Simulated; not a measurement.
# C3H9NSi: molecular dynamics, part 2 of 2

Aim: follow the molecule's vibrations and see whether its bonds hold. The start is relaxed first. Runs: 353 steps of 0.25 fs at constant energy, with velocities drawn for 200 K; 400 steps of 1 fs at constant energy, with velocities drawn for 300 K. SMILES of the start: CCC1N[SiH2]1.

RKS PBE-D4/STO-3G.

## (8) Run 2

400 steps of 1 fs at constant energy, with velocities drawn for 300 K, starting from the last frame of an earlier run, with new velocities. H is given a mass of 2.014 u.

input.yaml

```yaml
crystal:
  periodic: [false, false, false]
  atoms:
    - { symbol: C, position_ang: [-1.67533, 0.844789, 0.827864] }
    - { symbol: C, position_ang: [-0.321561, 1.002067, 0.014553] }
    - { symbol: C, position_ang: [0.157918, -0.382943, -0.57392] }
    - { symbol: "N", position_ang: [0.682077, -1.372506, 0.572871] }
    - { symbol: Si, position_ang: [1.96445, -0.828778, -0.687477] }
    - { symbol: H, position_ang: [-2.465005, 0.476685, 0.155179] }
    - { symbol: H, position_ang: [-1.584978, 0.085373, 1.622897] }
    - { symbol: H, position_ang: [-1.987241, 1.800909, 1.268109] }
    - { symbol: H, position_ang: [0.448464, 1.424224, 0.700693] }
    - { symbol: H, position_ang: [-0.468535, 1.74913, -0.801767] }
    - { symbol: H, position_ang: [-0.530833, -0.837427, -1.292198] }
    - { symbol: H, position_ang: [0.398011, -2.335891, 0.171308] }
    - { symbol: H, position_ang: [3.058994, 0.039199, -0.270031] }
    - { symbol: H, position_ang: [2.458706, -1.714943, -1.73409] }
basis:
  gaussian: { orbitals: STO-3G }
hamiltonian:
  xc: pbe
  dispersion: d4
md:
  timestep: 1.0
  n_steps: 400
  ensemble: nve
  temperature: 300.0
  initial_velocities: maxwell_boltzmann
  seed: 679825
  masses: [{ species: H, mass: 2.014 }]
scf:
  lower_state_search: "off"
```

On the command line:

```
$ dft run input.yaml --threads 1 --pin off --max-ram 2048MiB --backend cpu --events-out ev --progress --plain --runs-dir out
```

The program printed, cut to the lines that bear on the results:

```text
Warning: RAYON_NUM_THREADS=1 ignored (pool sized by the plan → 1); use --threads N
[...]
Functional definition: PBE
[...]
551 factors; integrals over basis functions are off by at most 1.3e-5 eV
[...]
mean field -12464.16345192 eV, -458.0495583445 hartree, gradient 3.8e-6 eV, S^2 0.000000; 0 other end points of the search recorded, 0 dependent functions left out
[...]
reference -12464.16347799 eV, -458.0495593027 hartree; 24, 24 occupied and 14, 14 virtual orbitals, 551 factors
md step     0: t =     0.00 fs  T =   300.0 K  F+E_penalty+E_count = -12464.44516211 eV  E_kin = 0.465336 eV  conserved = -12463.97982612 eV  (15 SCF iters)
[...]
md step    17: t =    17.00 fs  T =   180.9 K  F+E_penalty+E_count = -12464.25813432 eV  E_kin = 0.280632 eV  conserved = -12463.97750233 eV  (19 SCF iters, 3 dispersion substeps)
[...]
md step    34: t =    34.00 fs  T =   132.0 K  F+E_penalty+E_count = -12464.18213702 eV  E_kin = 0.204809 eV  conserved = -12463.97732832 eV  (20 SCF iters, 3 dispersion substeps)
[...]
md step    51: t =    51.00 fs  T =   196.7 K  F+E_penalty+E_count = -12464.28277505 eV  E_kin = 0.305063 eV  conserved = -12463.97771183 eV  (20 SCF iters, 3 dispersion substeps)
[...]
md step    68: t =    68.00 fs  T =   224.8 K  F+E_penalty+E_count = -12464.32750888 eV  E_kin = 0.348733 eV  conserved = -12463.97877636 eV  (19 SCF iters, 3 dispersion substeps)
md step    69: t =    69.00 fs  T =   214.6 K  F+E_penalty+E_count = -12464.31060699 eV  E_kin = 0.332878 eV  conserved = -12463.97772898 eV  (19 SCF iters, 3 dispersion substeps)
```

## (9) More of the same log: dynamics from the last frame of an earlier run

The log, continued, cut to the lines that bear on the results:

```text
md step    70: t =    70.00 fs  T =   204.6 K  F+E_penalty+E_count = -12464.29480997 eV  E_kin = 0.317406 eV  conserved = -12463.97740392 eV  (19 SCF iters, 3 dispersion substeps)
[...]
md step    93: t =    93.00 fs  T =   244.3 K  F+E_penalty+E_count = -12464.35790519 eV  E_kin = 0.378926 eV  conserved = -12463.97897872 eV  (19 SCF iters, 3 dispersion substeps)
[...]
md step   116: t =   116.00 fs  T =   202.4 K  F+E_penalty+E_count = -12464.29113422 eV  E_kin = 0.313996 eV  conserved = -12463.97713784 eV  (20 SCF iters, 3 dispersion substeps)
[...]
md step   139: t =   139.00 fs  T =   184.9 K  F+E_penalty+E_count = -12464.26486743 eV  E_kin = 0.286727 eV  conserved = -12463.97814082 eV  (19 SCF iters, 3 dispersion substeps)
[...]
md step   161: t =   161.00 fs  T =   164.1 K  F+E_penalty+E_count = -12464.23222707 eV  E_kin = 0.254523 eV  conserved = -12463.97770450 eV  (20 SCF iters, 3 dispersion substeps)
md step   162: t =   162.00 fs  T =   158.6 K  F+E_penalty+E_count = -12464.22336456 eV  E_kin = 0.246031 eV  conserved = -12463.97733336 eV  (20 SCF iters, 3 dispersion substeps)
```

## (10) The output, continued: dynamics from the last frame of an earlier run

The log, continued, cut to the lines that bear on the results:

```text
md step   163: t =   163.00 fs  T =   157.6 K  F+E_penalty+E_count = -12464.22171397 eV  E_kin = 0.244464 eV  conserved = -12463.97724949 eV  (20 SCF iters, 3 dispersion substeps)
[...]
md step   181: t =   181.00 fs  T =   141.2 K  F+E_penalty+E_count = -12464.19662781 eV  E_kin = 0.219026 eV  conserved = -12463.97760137 eV  (19 SCF iters, 3 dispersion substeps)
[...]
md step   199: t =   199.00 fs  T =   213.3 K  F+E_penalty+E_count = -12464.30918655 eV  E_kin = 0.330861 eV  conserved = -12463.97832587 eV  (20 SCF iters, 3 dispersion substeps)
[...]
md step   217: t =   217.00 fs  T =   237.5 K  F+E_penalty+E_count = -12464.34623917 eV  E_kin = 0.368412 eV  conserved = -12463.97782700 eV  (19 SCF iters, 3 dispersion substeps)
[...]
Atom 6 at    -1.837497     0.509752     1.723548 Å, force     0.269549    -0.651981     0.025548 eV/Å
Atom 7 at    -2.186045     1.912577     0.829154 Å, force    -0.214723     0.264352    -0.725908 eV/Å
Atom 8 at     0.391634     1.200640     0.993518 Å, force     0.146615    -0.030732     0.295171 eV/Å
Atom 9 at    -0.226787     1.753263    -0.538727 Å, force     0.086994     0.700101    -0.933213 eV/Å
Atom 10 at    -0.717461    -0.793692    -1.087942 Å, force     0.617928    -0.319517     0.038119 eV/Å
Atom 11 at     0.494173    -2.340150     0.216147 Å, force     0.368589     0.712218     0.652259 eV/Å
Atom 12 at     3.144192    -0.090689    -0.332709 Å, force    -0.563177     0.102137     0.018071 eV/Å
Atom 13 at     2.301579    -1.680806    -1.900773 Å, force    -0.301186     0.077381     0.413457 eV/Å
Dipole moment:     0.051654    -0.064569    -0.323379 e Å
Checks for a lower state left out: stability, starts, cluster_reference, orbital_swaps, neighbouring_geometries, increment
```

Run time: 11 min. Hardware: 1 thread of Arm Neoverse V2, shared host; peak memory 0.083 GiB.

## (11) The trajectory

The trajectory, every 29 steps (energies from step 0):

```
time (fs)  T (K)  potential energy change (meV/atom)  total energy change (meV/atom)
      0.0    300                                 0.0                            0.00
     29.0    209                                10.2                            0.19
     58.0    101                                22.2                            0.20
     87.0    154                                16.3                            0.17
    116.0    202                                11.0                            0.19
    145.0    228                                 8.0                            0.05
    174.0    209                                10.2                            0.09
    203.0    145                                17.3                            0.17
    232.0    104                                22.0                            0.31
    261.0    166                                15.1                            0.20
    290.0    187                                12.7                            0.15
    319.0    199                                11.4                            0.16
    348.0    196                                11.6                            0.10
    377.0    192                                12.1                            0.07
    400.0    140                                17.9                            0.18
```

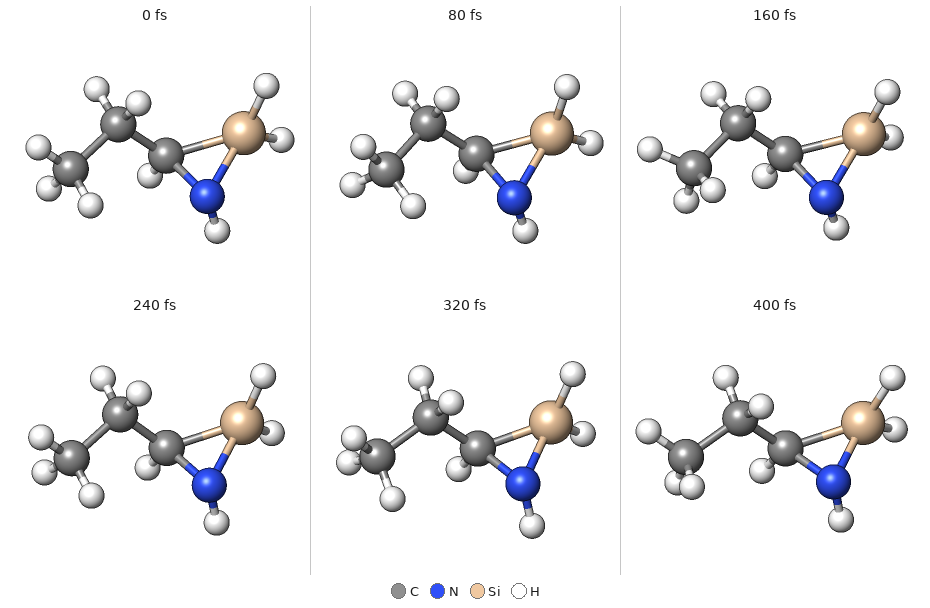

The system at six times, viewed from a chosen angle. Sticks join atoms within a bonding distance in each frame.

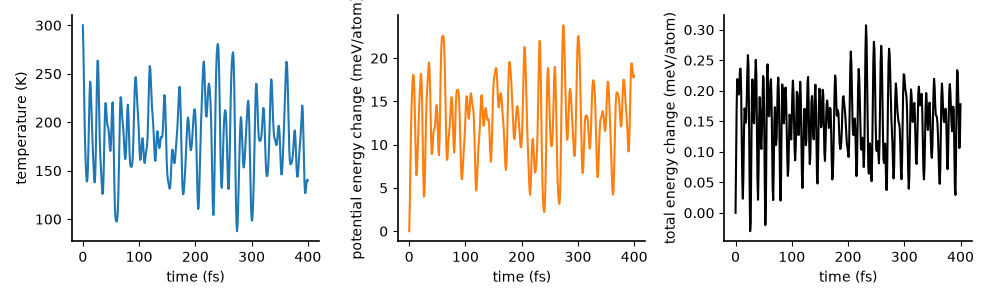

Time series of the run, each on its own scale.

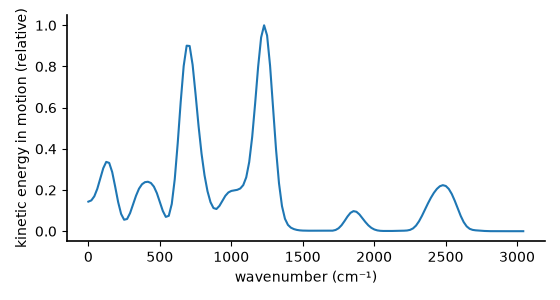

Power spectrum of the mass-weighted velocities; a run of 400 fs resolves no finer than about 170 cm⁻¹.

Maxima of the velocity power spectrum (cm⁻¹, relative height; resolution about 170 cm⁻¹): 130 (34), 420 (24), 690 (90), 1230 (100), 1860 (10), 2480 (22).

## (12) Positions and forces

Positions (Å) and forces (eV/Å):

```xyz
14
time_fs=57.0 T=112 dE=0.2949
C    -1.586    0.794    0.861    0.799    0.643   -1.329
C    -0.307    1.009   -0.080   -0.652    0.131    0.364
C     0.112   -0.394   -0.618    1.896    1.026    0.840
N     0.663   -1.325    0.540   -0.658    0.337    0.771
Si    1.948   -0.831   -0.626   -0.089    0.985   -0.978
H    -2.467    0.708    0.173    0.185    0.372    0.786
H    -1.425   -0.181    1.307   -0.083   -0.684    0.872
H    -1.677    1.583    1.647   -0.275   -0.320   -0.505
H     0.553    1.508    0.473   -0.929   -0.347   -0.558
H    -0.655    1.624   -0.955    0.651    0.031    0.490
H    -0.700   -0.814   -1.206   -0.184   -0.566   -0.732
H     0.305   -2.255    0.178   -0.014   -0.985   -0.049
H     2.883    0.200   -0.107   -0.488   -0.569   -0.217
H     2.535   -1.659   -1.685   -0.160   -0.056    0.243
14
time_fs=114.0 T=175 dE=0.1963
C    -1.622    0.817    0.905    2.328   -0.370   -0.001
C    -0.342    0.993   -0.047   -0.622   -0.298   -0.208
C     0.151   -0.387   -0.658   -0.161    0.994    0.376
N     0.633   -1.329    0.482   -0.249   -1.325    0.457
Si    1.973   -0.825   -0.638   -0.059    0.033   -0.627
H    -2.412    0.325    0.319   -0.464    0.221    0.170
H    -1.342    0.180    1.800   -0.346    0.532   -0.810
H    -1.838    1.849    1.230   -0.779   -0.143    0.173
H     0.489    1.482    0.554   -0.689   -0.301   -0.678
H    -0.693    1.673   -0.891    0.739   -0.417    0.696
H    -0.616   -0.847   -1.341    0.619    0.363    0.057
H     0.352   -2.312    0.094    0.018    0.375    0.341
H     2.972   -0.009    0.063   -0.206   -0.050   -0.386
H     2.485   -1.774   -1.653   -0.129    0.385    0.441
14
time_fs=171.0 T=232 dE=0.1060
C    -1.637    0.815    0.859    1.040    0.235   -0.564
C    -0.319    1.003   -0.001    0.168   -0.175   -0.153
C     0.206   -0.339   -0.564   -1.580   -0.155   -0.896
N     0.651   -1.389    0.536   -0.086   -0.792   -0.761
Si    1.936   -0.820   -0.672    0.927   -0.857   -0.156
H    -2.253    0.027    0.382   -0.282    0.415    0.082
H    -1.424    0.508    1.897    0.252   -0.159   -0.008
H    -2.120    1.802    0.899   -0.640   -0.041   -0.026
H     0.513    1.451    0.599   -0.548    0.154   -0.020
H    -0.514    1.668   -0.892    0.004   -0.212    0.709
H    -0.451   -0.757   -1.396    0.352    0.424    0.930
H     0.304   -2.335    0.073    0.235    0.692    0.475
H     3.017   -0.084   -0.067    0.202    0.269    0.067
H     2.328   -1.685   -1.796   -0.045    0.202    0.322
14
time_fs=229.0 T=175 dE=0.1950
C    -1.643    0.841    0.754   -0.799    0.150    1.137
C    -0.324    0.955    0.039    1.549    1.344    0.057
C     0.179   -0.355   -0.500    0.178   -1.538   -0.625
N     0.719   -1.396    0.591    0.402    1.607   -0.098
Si    1.928   -0.815   -0.703   -0.254   -0.110    1.010
H    -2.415    0.443    0.078   -0.394    0.315    0.057
H    -1.538    0.148    1.597    0.045   -0.530    0.184
H    -1.898    1.809    1.236   -0.471   -0.042   -0.555
H     0.423    1.422    0.722   -0.061   -0.245    0.010
H    -0.388    1.648   -0.814   -0.271    0.336   -0.298
H    -0.475   -0.706   -1.324   -0.305   -0.440    0.330
H     0.330   -2.360    0.340   -0.050   -0.340   -0.733
H     2.968    0.115   -0.317    0.176   -0.112    0.217
H     2.262   -1.720   -1.752    0.253   -0.396   -0.693
14
time_fs=286.0 T=153 dE=0.2303
C    -1.738    0.916    0.729   -0.535   -1.916    1.337
C    -0.329    0.903    0.086    0.630    1.948   -0.426
C     0.171   -0.398   -0.508    0.431   -1.634    0.187
N     0.786   -1.320    0.624    0.996    0.949    0.124
Si    1.958   -0.835   -0.752   -1.104    0.343    1.174
H    -2.570    0.972    0.012    0.014    0.379   -0.267
H    -1.942   -0.023    1.330    0.531    0.286   -0.798
H    -1.840    1.662    1.528    0.047    0.918   -0.341
H     0.419    1.272    0.814    0.001   -0.402    0.489
H    -0.244    1.696   -0.694   -0.571   -0.052   -0.169
H    -0.538   -0.925   -1.150   -0.637   -0.068   -0.374
H     0.492   -2.316    0.378   -0.307   -0.564   -0.499
H     2.905    0.198   -0.406    0.365   -0.046    0.043
H     2.351   -1.866   -1.673    0.137   -0.142   -0.478
14
time_fs=343.0 T=178 dE=0.1907
C    -1.721    0.890    0.659   -1.759    0.254    0.375
C    -0.294    0.982    0.154    0.812   -0.136   -0.901
C     0.151   -0.404   -0.418    0.718    0.325    0.205
N     0.854   -1.381    0.635    0.040   -0.409   -0.298
Si    1.923   -0.838   -0.771   -0.575    0.050   -0.158
H    -2.398    0.616   -0.195    0.241    0.519    0.530
H    -1.897    0.141    1.427    0.471   -1.050    0.337
H    -2.076    1.798    1.187    0.039    0.433   -0.717
H     0.436    1.323    0.891    0.235   -0.166    1.004
H    -0.246    1.809   -0.593   -0.109   -0.485   -0.448
H    -0.674   -0.939   -0.903   -0.264    0.099   -0.643
H     0.498   -2.337    0.234    0.011    0.249    0.415
H     2.921    0.096   -0.314    0.261    0.215   -0.104
H     2.295   -1.655   -1.939   -0.122    0.102    0.403
14
time_fs=400.0 T=140 dE=0.2510
C    -1.769    0.903    0.696    0.465    0.229    1.144
C    -0.302    0.943    0.178   -0.031   -0.577    0.433
C     0.131   -0.404   -0.472    0.847    0.850    0.183
N     0.859   -1.352    0.557   -1.764   -2.015    0.580
Si    1.942   -0.833   -0.746    0.744    0.644   -1.777
H    -2.361    0.265    0.040   -0.671    0.015   -0.347
H    -1.837    0.510    1.724    0.270   -0.652    0.025
H    -2.186    1.913    0.829   -0.215    0.264   -0.726
H     0.392    1.201    0.994    0.147   -0.031    0.295
H    -0.227    1.753   -0.539    0.087    0.700   -0.933
H    -0.718   -0.794   -1.088    0.618   -0.320    0.038
H     0.494   -2.340    0.216    0.369    0.712    0.652
H     3.144   -0.091   -0.333   -0.563    0.102    0.018
H     2.302   -1.681   -1.901   -0.301    0.077    0.413
```

On run 2: The temperature starts at 300 K and averages 185 K in the second half, where it ranges from 88 to 281 K. The total energy strays from its start by at most 0.31 meV/atom, 1.5 % of the mean kinetic energy, which is good for a step of 1 fs. No bond forms or breaks.

## (13) Outcome

This closing draws on all 2 parts.

| quantity | value |
| --- | --- |
| relaxation of the start | 7 moves, 1.443 eV lower |
| run 1: length | 353 steps of 0.25 fs |
| run 1: temperature, first and last step | 200 and 126 K |
| run 1: temperature, second half | mean 98 K, from 55 to 135 K |
| run 1: potential energy, second half | +11 meV/atom from this run's first step |
| run 1: largest change of the total energy | 0.02 meV/atom |
| run 1: bonds formed or broken | 0 |
| run 2: length | 400 steps of 1 fs |
| run 2: temperature, first and last step | 300 and 140 K |
| run 2: temperature, second half | mean 185 K, from 88 to 281 K |
| run 2: potential energy, second half | +13 meV/atom from this run's first step |
| run 2: largest change of the total energy | 0.31 meV/atom |
| run 2: bonds formed or broken | 0 |

Mean temperatures of the second halves: 98 K, 185 K. No bond formed or broke in any run. 400 fs on 14 atoms is far too short and small for converged averages. The nuclei move classically, without zero-point motion, which matters most for hydrogen. The basis is very small, so the numbers are rough.
